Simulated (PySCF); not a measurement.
# C₃H₅BrSi: core binding energies at several levels of theory

How much do the core binding energies of C₃H₅BrSi (`CC#C[SiH2]Br`) depend on the level of theory, and what does each level cost?

Computed with PySCF 2.14.0, with density-fitted response routines of our own, on a single molecule in the gas phase. Atoms are numbered from 0 throughout.

### 1 The starting structure

10 atoms, charge 0, multiplicity 1; geometry from: GFN2-xTB. The atoms were then displaced at random by about 0.01 Å, so the start is not that level's minimum.

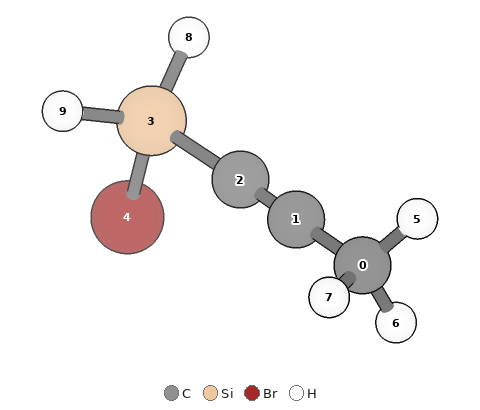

As it starts; carbon grey, silicon light orange, bromine red, hydrogen white, atoms numbered.

### 2 Relaxing the molecule at PBE0-D3(BJ)/def2-SVP

Job settings and geometry (Å):

```
{"job": {"xc": "PBE0", "basis": "def2-SVP", "d3": "d3bj", "grid": 1, "shake": 0.01, "kind": "geom"}, "charge": 0, "multiplicity": 1}
C     -2.241340     0.022470     0.041400
C     -0.829510    -0.066290     0.022740
C      0.357680    -0.163770     0.005640
Si     2.243610    -0.241060    -0.016380
Br     2.940250     1.840690    -0.326900
H     -2.705480    -0.751010    -0.555350
H     -2.553460     1.004260    -0.385750
H     -2.616610    -0.015260     1.054900
H      2.700990    -0.986100    -1.141080
H      2.754300    -0.664870     1.279720
```

Started as:

```sh
OMP_NUM_THREADS=1 python probes_run.py task.json out
```

This one command runs all jobs of the session in turn.

The program printed:

```text
step   0  E = -2979.91458884  max force = 0.086984
step   1  E = -2979.91990258  max force = 0.012132
step   2  E = -2979.92138063  max force = 0.007244
step   3  E = -2979.92195098  max force = 0.003322
step   4  E = -2979.92220074  max force = 0.002031
step   5  E = -2979.92243468  max force = 0.002418
step   6  E = -2979.92250783  max force = 0.000971
step   7  E = -2979.92251966  max force = 0.000260
optimisation converged
```

Run time: 42 s. Hardware: 1 thread of Arm Neoverse V1, shared host; peak memory 0.48 GiB.

Step by step:

```
step  energy from step 0 (eV)  largest force component (eV/Å)
   0                   0.0000                          4.4729
   1                  -0.1446                          0.6239
   2                  -0.1848                          0.3725
   3                  -0.2003                          0.1708
   4                  -0.2071                          0.1044
   5                  -0.2135                          0.1243
   6                  -0.2155                          0.0499
   7                  -0.2158                          0.0134
```

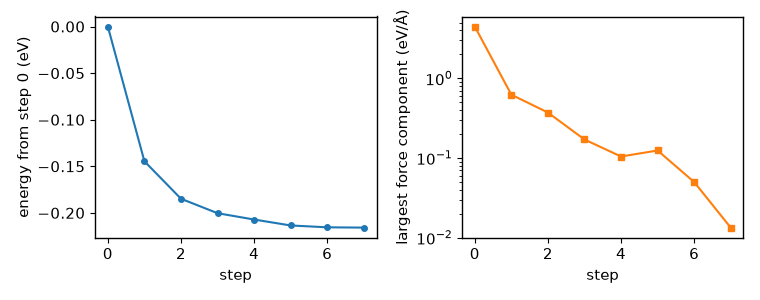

Energy and largest force along the relaxation.

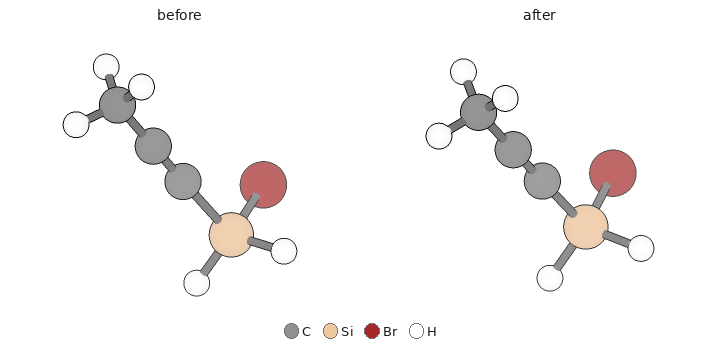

Before and after, at one scale.

Distances of close pairs at the start and the end, largest changes first:

```
   bond  before (Å)  after (Å)  change (Å)
 C2–Si3       1.888      1.815      -0.072
 Si3–H8       1.425      1.488      +0.063
  C0–C1       1.415      1.449      +0.034
 Si3–H9       1.456      1.488      +0.032
  C1–C2       1.191      1.219      +0.028
  C0–H7       1.081      1.101      +0.020
  C0–H5       1.082      1.101      +0.019
Si3–Br4       2.217      2.231      +0.014
```

The end geometry stands in the next job.

```
                         at the end point                value
  point group (found at 0.08 Å tolerance)                   C1
rotational constants (GHz, main isotopes)  6.528, 0.877, 0.784
                        dipole moment (D)                 2.82
```

### 3 X-ray photoelectron lines: SCAN, X2C

Job settings and geometry (Å):

```
{"job": {"kind": "xps"}, "charge": 0, "multiplicity": 1}
C     -2.242614    -0.202591     0.215664
C     -0.800889    -0.132805     0.085875
C      0.411728    -0.069156    -0.024665
Si     2.215493     0.047995    -0.191215
Br     2.798928     2.167712    -0.573098
H     -2.647146    -1.059996    -0.344311
H     -2.713084     0.712513    -0.176280
H     -2.538600    -0.313366     1.270365
H      2.690821    -0.763068    -1.344158
H      2.885425    -0.391197     1.062544
```

With the program's defaults for keys left out, this is: delta-SCF UKS SCAN, pcX-2 on the ionised atom, pcseg-1 elsewhere, spin-free X2C.

The program printed:

```text
ground state, core basis on atom 0 (C), 143 functions
  cycle   1  E = -3005.90400553  |g| = 4.53e-01
  cycle   2  E = -3005.87452691  |g| = 5.37e-01
  cycle   3  E = -3005.95716401  |g| = 1.35e-01
  cycle   4  E = -3005.96073075  |g| = 7.19e-02
  cycle   5  E = -3005.96217082  |g| = 1.29e-02
  cycle   6  E = -3005.96221512  |g| = 3.39e-03
  cycle   7  E = -3005.96221583  |g| = 7.78e-04
  cycle   8  E = -3005.96221745  |g| = 2.04e-04
  E(ground) = -3006.14519019 Eh
hole in C 1s of atom 0
  cycle   1  E = -2994.67842422  |g| = 1.50e+00
  cycle   2  E = -2988.47769931  |g| = 3.21e+00
  cycle   3  E = -2994.58916614  |g| = 9.12e-01
  cycle   4  E = -2994.89262679  |g| = 8.07e-01
  cycle   5  E = -2995.18489336  |g| = 2.66e-01
  cycle   6  E = -2995.22422248  |g| = 1.26e-01
  cycle   7  E = -2995.23420426  |g| = 2.35e-02
  cycle   8  E = -2995.23453613  |g| = 7.65e-03
  cycle   9  E = -2995.23458515  |g| = 2.99e-03
  cycle  10  E = -2995.23459916  |g| = 1.85e-03
  cycle  11  E = -2995.23460648  |g| = 1.30e-03
  cycle  12  E = -2995.23461253  |g| = 7.55e-04
  cycle  13  E = -2995.23461578  |g| = 4.20e-04
  E(ion) = -2995.41662135 Eh   <S^2> = 0.7705   hole on atom = 1.000   binding energy = 291.939 eV
ground state, core basis on atom 1 (C), 143 functions
  cycle   1  E = -3005.96620354  |g| = 6.00e-02
  cycle   2  E = -3005.96582785  |g| = 4.46e-02
  cycle   3  E = -3005.96542600  |g| = 5.86e-02
  cycle   4  E = -3005.96629680  |g| = 1.18e-02
  cycle   5  E = -3005.96633594  |g| = 4.48e-04
  cycle   6  E = -3005.96633522  |g| = 1.79e-04
  E(ground) = -3006.15061371 Eh
hole in C 1s of atom 1
  cycle   1  E = -2994.69669330  |g| = 1.51e+00
  cycle   2  E = -2989.38749882  |g| = 2.74e+00
  cycle   3  E = -2994.67564089  |g| = 9.10e-01
  cycle   4  E = -2994.98810136  |g| = 7.67e-01
  cycle   5  E = -2995.21850726  |g| = 3.59e-01
  cycle   6  E = -2995.28004001  |g| = 6.73e-02
  cycle   7  E = -2995.28247296  |g| = 2.65e-02
  cycle   8  E = -2995.28319359  |g| = 1.22e-02
  cycle   9  E = -2995.28343984  |g| = 8.00e-03
  cycle  10  E = -2995.28362116  |g| = 4.90e-03
  cycle  11  E = -2995.28370831  |g| = 2.37e-03
  cycle  12  E = -2995.28371723  |g| = 1.22e-03
  cycle  13  E = -2995.28371906  |g| = 4.17e-04
  E(ion) = -2995.46590090 Eh   <S^2> = 0.8695   hole on atom = 1.000   binding energy = 290.746 eV
ground state, core basis on atom 2 (C), 143 functions
  cycle   1  E = -3005.96651477  |g| = 6.33e-02
  cycle   2  E = -3005.96506160  |g| = 8.02e-02
  cycle   3  E = -3005.96592658  |g| = 5.51e-02
  cycle   4  E = -3005.96672452  |g| = 7.29e-03
  cycle   5  E = -3005.96674656  |g| = 6.10e-04
  cycle   6  E = -3005.96674504  |g| = 1.62e-04
  E(ground) = -3006.15065518 Eh
hole in C 1s of atom 2
  cycle   1  E = -2994.72892916  |g| = 1.51e+00
  cycle   2  E = -2991.87772990  |g| = 2.42e+00
  cycle   3  E = -2995.00279514  |g| = 6.48e-01
  cycle   4  E = -2995.14701262  |g| = 6.06e-01
  cycle   5  E = -2995.28525758  |g| = 2.46e-01
  cycle   6  E = -2995.31265846  |g| = 5.59e-02
  cycle   7  E = -2995.31475562  |g| = 1.74e-02
  cycle   8  E = -2995.31515343  |g| = 8.26e-03
  cycle   9  E = -2995.31532003  |g| = 5.43e-03
  cycle  10  E = -2995.31540258  |g| = 3.18e-03
  cycle  11  E = -2995.31542062  |g| = 1.48e-03
  cycle  12  E = -2995.31542332  |g| = 6.38e-04
  cycle  13  E = -2995.31542275  |g| = 2.54e-04
  E(ion) = -2995.49773240 Eh   <S^2> = 0.8307   hole on atom = 1.000   binding energy = 289.881 eV
ground state, core basis on atom 3 (Si), 154 functions
  cycle   1  E = -3006.05931538  |g| = 2.89e-01
  cycle   2  E = -3006.05767188  |g| = 9.13e-02
  cycle   3  E = -3006.04706706  |g| = 2.14e-01
  cycle   4  E = -3006.05964524  |g| = 1.78e-02
  cycle   5  E = -3006.05969972  |g| = 3.31e-03
  cycle   6  E = -3006.05970524  |g| = 4.33e-04
  E(ground) = -3006.20010237 Eh
hole in Si 1s of atom 3
  cycle   1  E = -2937.09035920  |g| = 4.35e+00
  cycle   2  E = -2936.40769463  |g| = 2.46e+00
  cycle   3  E = -2936.56598135  |g| = 1.53e+00
  cycle   4  E = -2937.84151922  |g| = 7.49e-01
  cycle   5  E = -2938.08326065  |g| = 3.50e-01
  cycle   6  E = -2938.14984555  |g| = 7.35e-02
  cycle   7  E = -2938.15304861  |g| = 2.69e-02
  cycle   8  E = -2938.15352892  |g| = 1.08e-02
  cycle   9  E = -2938.15360678  |g| = 2.71e-03
  cycle  10  E = -2938.15360841  |g| = 9.87e-04
  cycle  11  E = -2938.15360941  |g| = 2.76e-04
  E(ion) = -2938.30011196 Eh   <S^2> = 0.7525   hole on atom = 1.000   binding energy = 1847.653 eV
hole in Si 2p of atom 3
  cycle   1  E = -3001.75066417  |g| = 1.24e+00
  cycle   2  E = -3000.99807308  |g| = 1.51e+00
  cycle   3  E = -3001.72250554  |g| = 7.66e-01
  cycle   4  E = -3002.02961745  |g| = 3.17e-01
  cycle   5  E = -3002.07305562  |g| = 1.25e-01
  cycle   6  E = -3002.08214126  |g| = 2.43e-02
  cycle   7  E = -3002.08253811  |g| = 5.07e-03
  cycle   8  E = -3002.08255345  |g| = 2.54e-03
  cycle   9  E = -3002.08255720  |g| = 8.36e-04
  cycle  10  E = -3002.08255799  |g| = 4.28e-04
  E(ion) = -3002.23182118 Eh   <S^2> = 0.7522   hole on atom = 1.003   binding energy = 107.982 eV
  2p3/2 = 107.726 eV   2p1/2 = 108.352 eV
```

Run time: 23 s. Hardware: 1 thread of Arm Neoverse V1, shared host; peak memory 0.46 GiB.

The holes in one table. −ε is the ground-state orbital energy:

```
       hole  stands for                   environment  ΔSCF (eV; 2p as the shell's mean)  −ε (eV)   ⟨S²⟩
  C1s on C0          C0     propargylic methyl carbon                             291.94    274.7  0.771
  C1s on C1          C1                 alkyne carbon                  290.75 (doubtful)    274.3  0.869
  C1s on C2          C2                 alkyne carbon                             289.88    273.4  0.831
Si1s on Si3         Si3  silicon bonded to C, Br, 2 H                            1847.65   1794.5  0.752
Si2p on Si3         Si3  silicon bonded to C, Br, 2 H                             107.93     97.3  0.752
```

Doubtful: the ion did not converge, its hole moved, or its ⟨S²⟩ is well above 0.75.

With the spin-orbit splitting: Si3 2p3/2 107.73, 2p1/2 108.35 eV. The table gives each 2p level as the mean over the whole 2p shell (two parts 2p3/2, one part 2p1/2), which differs a little from the single hole in the log.

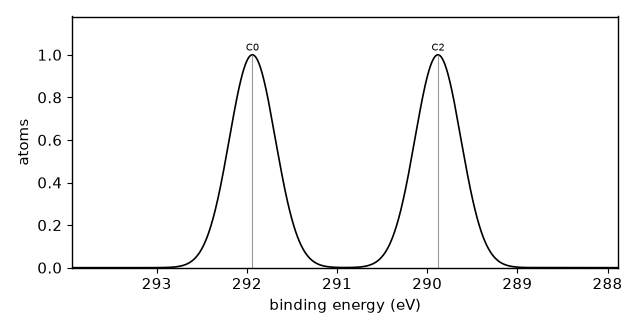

The C1s photoelectron lines, weighted by the number of atoms. Only 2 of the 3 C atoms are covered by sound results. Lines are broadened to a width of 0.60 eV (Gaussian).

### 4 Core holes by ΔSCF: B3LYP, X2C

The job, as its differences from that of step 3:

```diff
@@ -1,2 +1,2 @@
-{"job": {"kind": "xps"}, "charge": 0, "multiplicity": 1}
+{"job": {"kind": "xps", "xc": "B3LYP"}, "charge": 0, "multiplicity": 1}
 C     -2.242614    -0.202591     0.215664
```

With the program's defaults for keys left out, this is: delta-SCF UKS B3LYP, pcX-2 on the ionised atom, pcseg-1 elsewhere, spin-free X2C.

The program printed:

```text
ground state, core basis on atom 0 (C), 143 functions
  cycle   1  E = -3006.06143206  |g| = 4.09e-01
  cycle   2  E = -3006.04951622  |g| = 4.53e-01
  cycle   3  E = -3006.10593051  |g| = 1.07e-01
  cycle   4  E = -3006.10816472  |g| = 5.16e-02
  cycle   5  E = -3006.10888488  |g| = 7.06e-03
  cycle   6  E = -3006.10890089  |g| = 1.90e-03
  cycle   7  E = -3006.10890151  |g| = 3.38e-04
  E(ground) = -3006.11354262 Eh
hole in C 1s of atom 0
  cycle   1  E = -2994.83031622  |g| = 1.51e+00
  cycle   2  E = -2994.14801459  |g| = 1.80e+00
  cycle   3  E = -2995.19986585  |g| = 5.90e-01
  cycle   4  E = -2995.26033591  |g| = 4.79e-01
  cycle   5  E = -2995.37760817  |g| = 4.05e-02
  cycle   6  E = -2995.37829879  |g| = 1.56e-02
  cycle   7  E = -2995.37844935  |g| = 2.76e-03
  cycle   8  E = -2995.37845503  |g| = 1.30e-03
  cycle   9  E = -2995.37845608  |g| = 5.74e-04
  cycle  10  E = -2995.37845787  |g| = 2.73e-04
  E(ion) = -2995.38309603 Eh   <S^2> = 0.7593   hole on atom = 1.000   binding energy = 291.990 eV
ground state, core basis on atom 1 (C), 143 functions
  cycle   1  E = -3006.11303839  |g| = 4.50e-02
  cycle   2  E = -3006.11278668  |g| = 3.69e-02
  cycle   3  E = -3006.11281767  |g| = 3.51e-02
  cycle   4  E = -3006.11312103  |g| = 6.39e-03
  cycle   5  E = -3006.11313202  |g| = 2.25e-04
  E(ground) = -3006.11785625 Eh
hole in C 1s of atom 1
  cycle   1  E = -2994.84787789  |g| = 1.52e+00
  cycle   2  E = -2990.00293871  |g| = 2.79e+00
  cycle   3  E = -2994.97729752  |g| = 8.00e-01
  cycle   4  E = -2995.19982443  |g| = 6.84e-01
  cycle   5  E = -2995.38828327  |g| = 2.71e-01
  cycle   6  E = -2995.42171765  |g| = 4.55e-02
  cycle   7  E = -2995.42277238  |g| = 1.64e-02
  cycle   8  E = -2995.42301225  |g| = 5.94e-03
  cycle   9  E = -2995.42305986  |g| = 3.04e-03
  cycle  10  E = -2995.42309147  |g| = 1.59e-03
  cycle  11  E = -2995.42310196  |g| = 7.71e-04
  cycle  12  E = -2995.42310302  |g| = 1.31e-04
  E(ion) = -2995.42783467 Eh   <S^2> = 0.7892   hole on atom = 1.000   binding energy = 290.890 eV
ground state, core basis on atom 2 (C), 143 functions
  cycle   1  E = -3006.11326389  |g| = 4.76e-02
  cycle   2  E = -3006.11242799  |g| = 6.26e-02
  cycle   3  E = -3006.11320896  |g| = 2.95e-02
  cycle   4  E = -3006.11342895  |g| = 2.61e-03
  cycle   5  E = -3006.11342983  |g| = 1.17e-04
  E(ground) = -3006.11803915 Eh
hole in C 1s of atom 2
  cycle   1  E = -2994.88083471  |g| = 1.52e+00
  cycle   2  E = -2993.84398912  |g| = 2.00e+00
  cycle   3  E = -2995.27286721  |g| = 6.25e-01
  cycle   4  E = -2995.39870859  |g| = 3.32e-01
  cycle   5  E = -2995.45348035  |g| = 6.59e-02
  cycle   6  E = -2995.45601808  |g| = 1.64e-02
  cycle   7  E = -2995.45619480  |g| = 4.77e-03
  cycle   8  E = -2995.45623922  |g| = 2.55e-03
  cycle   9  E = -2995.45626158  |g| = 1.78e-03
  cycle  10  E = -2995.45626525  |g| = 4.97e-04
  E(ion) = -2995.46092930 Eh   <S^2> = 0.7786   hole on atom = 1.000   binding energy = 289.995 eV
ground state, core basis on atom 3 (Si), 154 functions
  cycle   1  E = -3006.17854839  |g| = 1.66e-01
  cycle   2  E = -3006.17863542  |g| = 4.08e-02
  cycle   3  E = -3006.17868634  |g| = 2.58e-02
  cycle   4  E = -3006.17879912  |g| = 1.08e-02
  cycle   5  E = -3006.17882593  |g| = 3.33e-03
  cycle   6  E = -3006.17882971  |g| = 1.73e-04
  E(ground) = -3006.18257712 Eh
hole in Si 1s of atom 3
  cycle   1  E = -2937.24602392  |g| = 4.39e+00
  cycle   2  E = -2937.01414864  |g| = 2.27e+00
  cycle   3  E = -2937.32556418  |g| = 1.27e+00
  cycle   4  E = -2938.11174968  |g| = 6.34e-01
  cycle   5  E = -2938.29520746  |g| = 2.50e-01
  cycle   6  E = -2938.32802637  |g| = 3.98e-02
  cycle   7  E = -2938.32895333  |g| = 1.09e-02
  cycle   8  E = -2938.32902347  |g| = 3.48e-03
  cycle   9  E = -2938.32903313  |g| = 7.15e-04
  cycle  10  E = -2938.32903357  |g| = 2.51e-04
  E(ion) = -2938.33277283 Eh   <S^2> = 0.7518   hole on atom = 1.000   binding energy = 1846.287 eV
hole in Si 2p of atom 3
  cycle   1  E = -3001.87680485  |g| = 1.23e+00
  cycle   2  E = -3001.45359906  |g| = 1.33e+00
  cycle   3  E = -3002.00481434  |g| = 5.99e-01
  cycle   4  E = -3002.18664942  |g| = 2.26e-01
  cycle   5  E = -3002.20840822  |g| = 8.54e-02
  cycle   6  E = -3002.21249692  |g| = 1.10e-02
  cycle   7  E = -3002.21257058  |g| = 1.64e-03
  cycle   8  E = -3002.21257230  |g| = 7.30e-04
  cycle   9  E = -3002.21257329  |g| = 1.73e-04
  E(ion) = -3002.21628857 Eh   <S^2> = 0.7528   hole on atom = 1.002   binding energy = 107.928 eV
  2p3/2 = 107.663 eV   2p1/2 = 108.286 eV
```

Wall time 35 s (1 thread of Arm Neoverse V1, shared host); peak memory 0.63 GiB.

The holes in one table. −ε is the ground-state orbital energy:

```
       hole  stands for                   environment  ΔSCF (eV; 2p as the shell's mean)  −ε (eV)   ⟨S²⟩
  C1s on C0          C0     propargylic methyl carbon                             291.99    278.0  0.759
  C1s on C1          C1                 alkyne carbon                             290.89    277.6  0.789
  C1s on C2          C2                 alkyne carbon                             289.99    276.7  0.779
Si1s on Si3         Si3  silicon bonded to C, Br, 2 H                            1846.29   1804.1  0.752
Si2p on Si3         Si3  silicon bonded to C, Br, 2 H                             107.87     99.9  0.753
```

With the spin-orbit splitting: Si3 2p3/2 107.66, 2p1/2 108.29 eV. The table gives each 2p level as the mean over the whole 2p shell (two parts 2p3/2, one part 2p1/2), which differs a little from the single hole in the log.

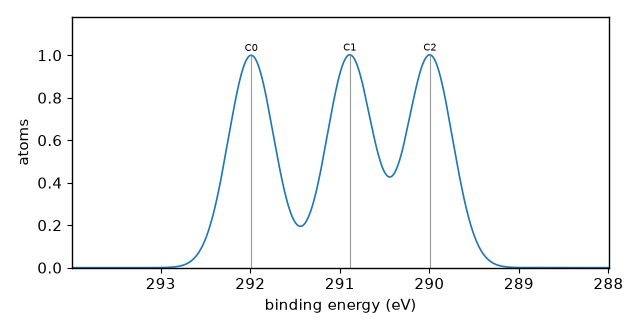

The C1s photoelectron lines, weighted by the number of atoms. Lines are broadened to a width of 0.60 eV (Gaussian).

### 5 X-ray photoelectron lines: PBE0, X2C

The job, as its differences from that of step 4:

```diff
@@ -1,2 +1,2 @@
-{"job": {"kind": "xps", "xc": "B3LYP"}, "charge": 0, "multiplicity": 1}
+{"job": {"kind": "xps", "xc": "PBE0"}, "charge": 0, "multiplicity": 1}
 C     -2.242614    -0.202591     0.215664
```

With the program's defaults for keys left out, this is: delta-SCF UKS PBE0, pcX-2 on the ionised atom, pcseg-1 elsewhere, spin-free X2C.

The program printed:

```text
ground state, core basis on atom 0 (C), 143 functions
  cycle   1  E = -3005.44055455  |g| = 3.68e-01
  cycle   2  E = -3005.43752908  |g| = 3.81e-01
  cycle   3  E = -3005.47688351  |g| = 9.82e-02
  cycle   4  E = -3005.47885224  |g| = 4.35e-02
  cycle   5  E = -3005.47936767  |g| = 5.69e-03
  cycle   6  E = -3005.47937739  |g| = 1.43e-03
  cycle   7  E = -3005.47937788  |g| = 2.81e-04
  E(ground) = -3005.48318993 Eh
hole in C 1s of atom 0
  cycle   1  E = -2994.22199204  |g| = 1.51e+00
  cycle   2  E = -2993.82329081  |g| = 1.59e+00
  cycle   3  E = -2994.63488957  |g| = 5.20e-01
  cycle   4  E = -2994.68947725  |g| = 3.94e-01
  cycle   5  E = -2994.76865242  |g| = 3.17e-02
  cycle   6  E = -2994.76909444  |g| = 1.14e-02
  cycle   7  E = -2994.76917885  |g| = 1.90e-03
  cycle   8  E = -2994.76918506  |g| = 9.06e-04
  cycle   9  E = -2994.76918669  |g| = 4.37e-04
  E(ion) = -2994.77298780 Eh   <S^2> = 0.7621   hole on atom = 1.000   binding energy = 291.439 eV
ground state, core basis on atom 1 (C), 143 functions
  cycle   1  E = -3005.48393663  |g| = 6.03e-02
  cycle   2  E = -3005.48382376  |g| = 2.81e-02
  cycle   3  E = -3005.48364310  |g| = 3.87e-02
  cycle   4  E = -3005.48401040  |g| = 6.67e-03
  cycle   5  E = -3005.48402048  |g| = 1.30e-04
  E(ground) = -3005.48792013 Eh
hole in C 1s of atom 1
  cycle   1  E = -2994.23623654  |g| = 1.52e+00
  cycle   2  E = -2990.45033468  |g| = 2.71e+00
  cycle   3  E = -2994.50468455  |g| = 6.66e-01
  cycle   4  E = -2994.63527456  |g| = 6.13e-01
  cycle   5  E = -2994.79102168  |g| = 2.08e-01
  cycle   6  E = -2994.81106455  |g| = 3.16e-02
  cycle   7  E = -2994.81168225  |g| = 1.31e-02
  cycle   8  E = -2994.81189379  |g| = 6.13e-03
  cycle   9  E = -2994.81198244  |g| = 3.96e-03
  cycle  10  E = -2994.81206158  |g| = 1.66e-03
  cycle  11  E = -2994.81207163  |g| = 5.92e-04
  cycle  12  E = -2994.81207144  |g| = 1.22e-04
  E(ion) = -2994.81597526 Eh   <S^2> = 0.8114   hole on atom = 1.000   binding energy = 290.398 eV
ground state, core basis on atom 2 (C), 143 functions
  cycle   1  E = -3005.48389171  |g| = 6.37e-02
  cycle   2  E = -3005.48301333  |g| = 6.51e-02
  cycle   3  E = -3005.48361632  |g| = 4.32e-02
  cycle   4  E = -3005.48409317  |g| = 5.90e-04
  cycle   5  E = -3005.48409312  |g| = 1.83e-04
  E(ground) = -3005.48790511 Eh
hole in C 1s of atom 2
  cycle   1  E = -2994.26822157  |g| = 1.52e+00
  cycle   2  E = -2993.41839267  |g| = 1.88e+00
  cycle   3  E = -2994.67604939  |g| = 6.01e-01
  cycle   4  E = -2994.80164342  |g| = 2.88e-01
  cycle   5  E = -2994.84282161  |g| = 5.40e-02
  cycle   6  E = -2994.84458108  |g| = 1.39e-02
  cycle   7  E = -2994.84474884  |g| = 5.50e-03
  cycle   8  E = -2994.84483578  |g| = 3.14e-03
  cycle   9  E = -2994.84487851  |g| = 1.81e-03
  cycle  10  E = -2994.84488374  |g| = 5.26e-04
  cycle  11  E = -2994.84488266  |g| = 1.51e-04
  E(ion) = -2994.84872555 Eh   <S^2> = 0.7932   hole on atom = 1.000   binding energy = 289.507 eV
ground state, core basis on atom 3 (Si), 154 functions
  cycle   1  E = -3005.54827851  |g| = 2.09e-01
  cycle   2  E = -3005.54833708  |g| = 3.23e-02
  cycle   3  E = -3005.54835539  |g| = 2.54e-02
  cycle   4  E = -3005.54849147  |g| = 5.30e-03
  cycle   5  E = -3005.54849527  |g| = 2.34e-03
  cycle   6  E = -3005.54849930  |g| = 1.25e-04
  E(ground) = -3005.55146027 Eh
hole in Si 1s of atom 3
  cycle   1  E = -2936.64574552  |g| = 4.38e+00
  cycle   2  E = -2936.63907117  |g| = 2.10e+00
  cycle   3  E = -2936.93849803  |g| = 1.13e+00
  cycle   4  E = -2937.56763559  |g| = 5.49e-01
  cycle   5  E = -2937.70721014  |g| = 1.96e-01
  cycle   6  E = -2937.72770512  |g| = 2.89e-02
  cycle   7  E = -2937.72819531  |g| = 6.96e-03
  cycle   8  E = -2937.72822109  |g| = 2.12e-03
  cycle   9  E = -2937.72822492  |g| = 4.93e-04
  E(ion) = -2937.73119066 Eh   <S^2> = 0.7519   hole on atom = 1.000   binding energy = 1845.484 eV
hole in Si 2p of atom 3
  cycle   1  E = -3001.25846615  |g| = 1.23e+00
  cycle   2  E = -3000.96238387  |g| = 1.21e+00
  cycle   3  E = -3001.42125140  |g| = 5.46e-01
  cycle   4  E = -3001.57463305  |g| = 1.91e-01
  cycle   5  E = -3001.59040680  |g| = 6.88e-02
  cycle   6  E = -3001.59306750  |g| = 8.22e-03
  cycle   7  E = -3001.59311185  |g| = 1.32e-03
  cycle   8  E = -3001.59311363  |g| = 6.49e-04
  cycle   9  E = -3001.59311326  |g| = 2.02e-04
  E(ion) = -3001.59605142 Eh   <S^2> = 0.7535   hole on atom = 1.002   binding energy = 107.632 eV
  2p3/2 = 107.370 eV   2p1/2 = 107.990 eV
```

It took 34 s on 1 thread of Arm Neoverse V1, shared host; peak memory 0.63 GiB.

The holes in one table. −ε is the ground-state orbital energy:

```
       hole  stands for                   environment  ΔSCF (eV; 2p as the shell's mean)  −ε (eV)   ⟨S²⟩
  C1s on C0          C0     propargylic methyl carbon                             291.44    279.4  0.762
  C1s on C1          C1                 alkyne carbon                             290.40    279.1  0.811
  C1s on C2          C2                 alkyne carbon                             289.51    278.2  0.793
Si1s on Si3         Si3  silicon bonded to C, Br, 2 H                            1845.48   1807.9  0.752
Si2p on Si3         Si3  silicon bonded to C, Br, 2 H                             107.58    100.7  0.753
```

With the spin-orbit splitting: Si3 2p3/2 107.37, 2p1/2 107.99 eV. The table gives each 2p level as the mean over the whole 2p shell (two parts 2p3/2, one part 2p1/2), which differs a little from the single hole in the log.

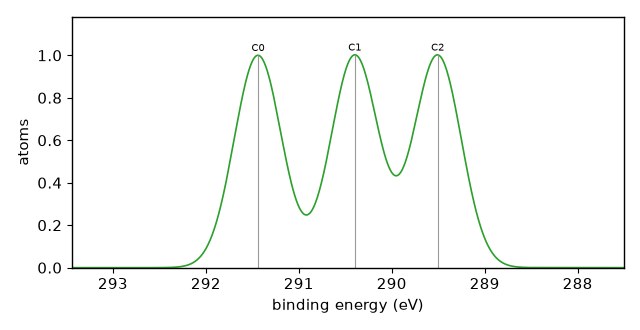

The C1s photoelectron lines, weighted by the number of atoms. Lines are broadened to a width of 0.60 eV (Gaussian).

(Continued in part 2 of 3.)
